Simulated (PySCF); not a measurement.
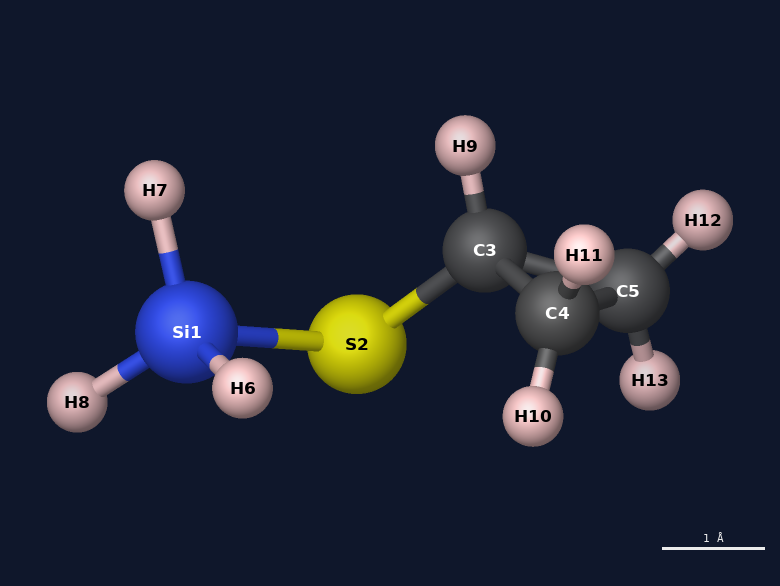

Numbered structure. Geometry: a frame of a GFN2-xTB molecular-dynamics simulation, not a minimum.

> How are the neighbours of atom 2 arranged?

S2 has 2 neighbours (Si1 at 2.11, C3 at 1.84 Å); the arrangement is bent.

> How are the neighbours of atom 1 arranged?

Si1 has 4 neighbours (S2 at 2.11, H6 at 1.43, H7 at 1.45, H8 at 1.44 Å); the arrangement is tetrahedral.

> What is the dihedral angle S2–C3–C4–C5?

107° in size, that is anticlinal.

Time and hardware: the PBE0/pcSseg-1 NMR shielding run behind this (13 atoms in its input) took 16 s of wall time on one thread of Arm Neoverse V1, with a peak memory of 0.69 GiB. The host was shared with other jobs.
